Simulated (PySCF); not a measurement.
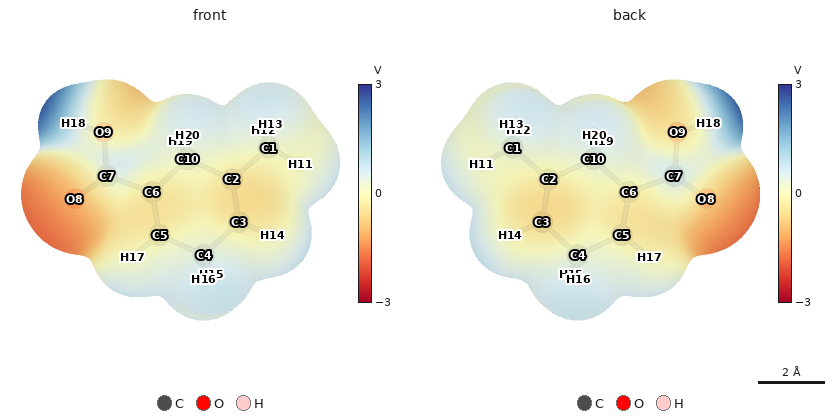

Figure. C8H10O2. The molecular electrostatic potential painted on the density surface at 0.002 e/bohr³, seen from the front and from behind; red is negative and blue positive.

Geometry: GFN2-xTB.

Level of theory: PBE0/pcSseg-1, SCF density, gas phase, non-relativistic in PySCF 2.14.0.

The calculation's input:

```
{"job": {"kind": "nmr", "xc": "PBE0", "basis": "pcSseg-1"}, "charge": 0, "multiplicity": 1}
C     -2.178723     1.599889    -0.231071
C     -1.199460     0.466267    -0.243750
C     -1.534236    -0.762551    -0.605060
C     -0.589793    -1.924254    -0.632816
C      0.786007    -1.555777    -0.208827
C      1.142336    -0.324533     0.158509
C      2.540135    -0.081044     0.559281
O      3.414719    -0.913510     0.587676
O      2.774214     1.198539     0.905864
C      0.192833     0.834919     0.185820
H     -3.162948     1.270737    -0.553270
H     -2.260524     2.017552     0.772190
H     -1.842023     2.397052    -0.893428
H     -2.549147    -0.982543    -0.908251
H     -0.553767    -2.350978    -1.643053
H     -0.965104    -2.724817     0.016984
H      1.530664    -2.340103    -0.202250
H      3.704771     1.299244     1.158675
H      0.166771     1.255539     1.197534
H      0.578126     1.631049    -0.461360
```

Command:

```sh
OMP_NUM_THREADS=1 python probes_run.py task.json out
```

Describe the electrostatic potential map.

Answer. The most negative region (about −1.7 V) lies over O8, the most positive (about +2.5 V) over H18. O8 is a likely acceptor of a hydrogen bond.

How polar is the molecule by this calculation?

Answer. Its dipole moment is 2.03 D.

The PBE0/pcSseg-1 NMR shielding run behind this (20 atoms in its input) took 82 s (wall time) on one thread of Arm Neoverse N1, with a peak memory of 1 GiB. The host was shared with other jobs.
